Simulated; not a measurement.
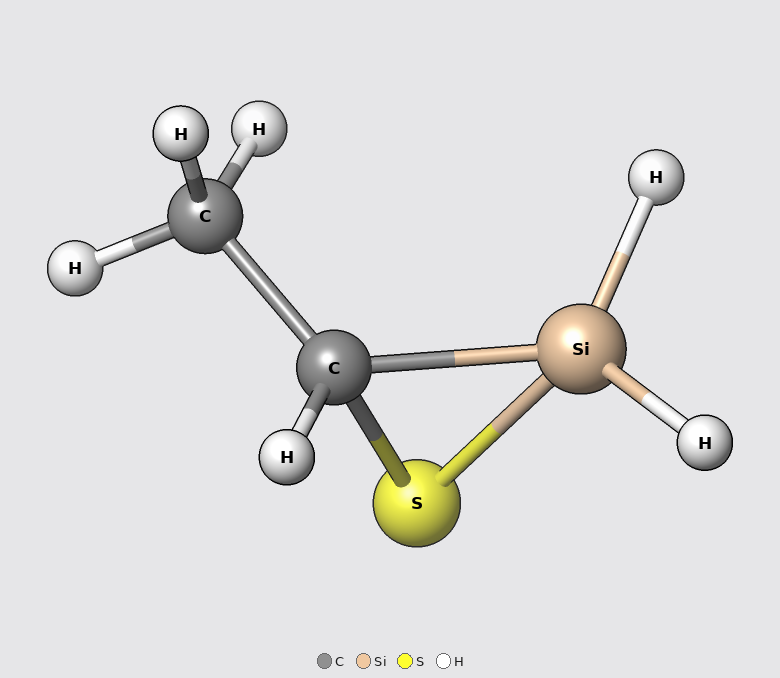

The computed structure is the end point of a PBE0-D4/def2-TZVP optimisation. Program: an electronic-structure code.

At this fixed geometry, give HOMO–LUMO gap (eV), HOMO energy (eV), dipole (D) at these levels: B3LYP-D4/def2-TZVPP; PBE-D4/def2-TZVPP; r2SCAN-D4/def2-TZVPP; ωB97M-V/def2-TZVPP.

| level | HOMO–LUMO gap (eV) | HOMO energy (eV) | dipole (D) |
| --- | --- | --- | --- |
| B3LYP-D4/def2-TZVPP | 6.10 | −6.67 | 1.85 |
| PBE-D4/def2-TZVPP | 4.54 | −5.74 | 1.74 |
| r2SCAN-D4/def2-TZVPP | 5.07 | −5.98 | 1.87 |
| ωB97M-V/def2-TZVPP | 10.47 | −9.10 | 1.86 |

Time and hardware: 4 timed runs behind this (inputs of 10 atoms) took 3.8 to 17 s of wall time each, on 2 threads of Arm Neoverse V1. The hosts were shared, and the program was a development build.
